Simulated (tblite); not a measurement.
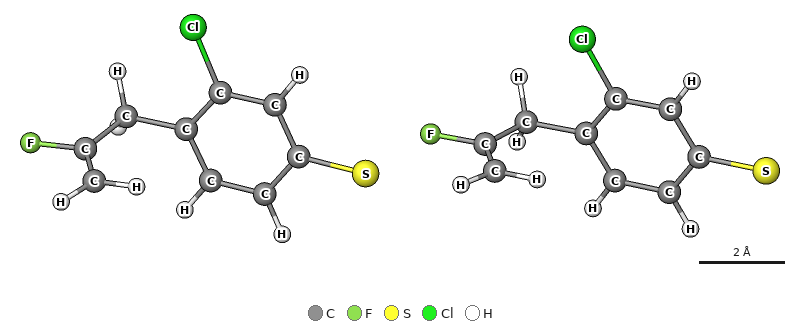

Two geometries of C9H7ClFS (charge −1), drawn at one scale. One is the start of a relaxation, the other its converged end. A ball-and-stick model, seen at a tilt.

Computed with tblite, GFN2-xTB geometry optimisation, gas phase. 

Question: Which geometry has the lower energy?

Answer: The right one is the relaxed one. The atom that moves furthest after the best rigid fit is an H atom (0.49 Å). Largest moves by element: H 0.49 Å, Cl 0.45 Å, C 0.28 Å, F 0.25 Å, S 0.07 Å. Among the contacts that change: C–H 1.118 → 1.096 Å, C–F 1.388 → 1.369 Å, C–H 1.058 → 1.076 Å, C–C 1.401 → 1.412 Å. Groups turn about C–C by about 20°. The energy falls by 3.50 kJ/mol in 86 geometry steps.

Time and hardware: the GFN2-xTB geometry optimisation behind this (19 atoms in its input) needed 0.96 s of wall time on 2 threads of Intel Xeon Platinum 8488C, with a peak memory of 0.18 GiB. The host was shared, so the time is rough.
